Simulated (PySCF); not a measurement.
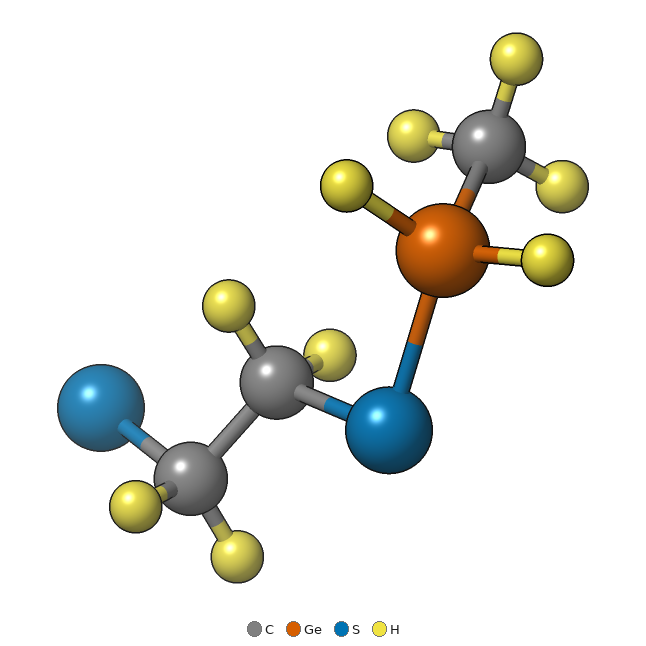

The species has charge −1 and is a spin singlet. Computed geometry: GFN2-xTB optimisation. No frequency run is at hand to confirm it as a minimum. Method: CAM-B3LYP/def2-SVPD, gas phase (PySCF 2.14.0).

Predict the main results.

The species is C3H9GeS2(-) (`[CH3][GeH2][S]CC[S-]`).
- HOMO energy (Kohn–Sham orbital): −1.77 eV
- mean static polarisability: 140.0 bohr³

The geometry is semi-empirical. Around Ge such bond lengths and angles can be off by a tenth of an ångström or more and by several degrees, and values that hang on the shape move with them.

The TDDFT CAM-B3LYP/def2-SVPD run behind this (15 atoms in its input) needed 55 s on one thread of Arm Neoverse V1, with a peak memory of 1.1 GiB. The host was shared with other jobs, which can slow a run.
